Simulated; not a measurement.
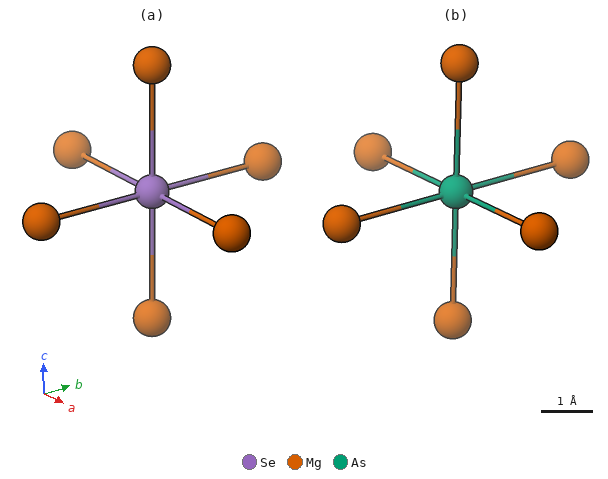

Left: perfect MgSe. Right: the same region with one point defect, after relaxing the atoms in a supercell of 64 sites. A ball-and-stick model of the atoms within 3.8 Å of one point, seen from a free direction.

These are results of an electronic-structure code, DFT, PBEsol, PAW, plane waves, not measurements. Settings: plane-wave cutoff 420 eV; k-point mesh 1 × 1 × 1; mesh shifted by (0.25, 0.25, 0.25); collinear spin. Fermi-Dirac smearing of 0.01 eV. A uniform background neutralises the charged cell. The axes drawn are those of the host's conventional cell.

Question: Which defect is it?

Answer: A selenium atom is replaced by arsenic.

The charge state of the cell is +1.

Question: How does the lattice respond?

Answer: In the host the Se atom has 6 Mg at 2.72 Å; the As atom ends with 6 Mg at 2.78 Å. Of the host's atoms, a magnesium atom moves furthest from its site, by 0.09 Å. The cell's net moment is 2.00 μB.

Limits of the set-up: the cell is charged, on a uniform background, and energies carry no finite-size correction.

Cost: the run behind this (64 atoms in its input, 3 SCF iterations) needed 11 s of wall time on one NVIDIA GB300 GPU, with 8 threads of Arm Neoverse V2. The machine was shared, and the program was a development build.
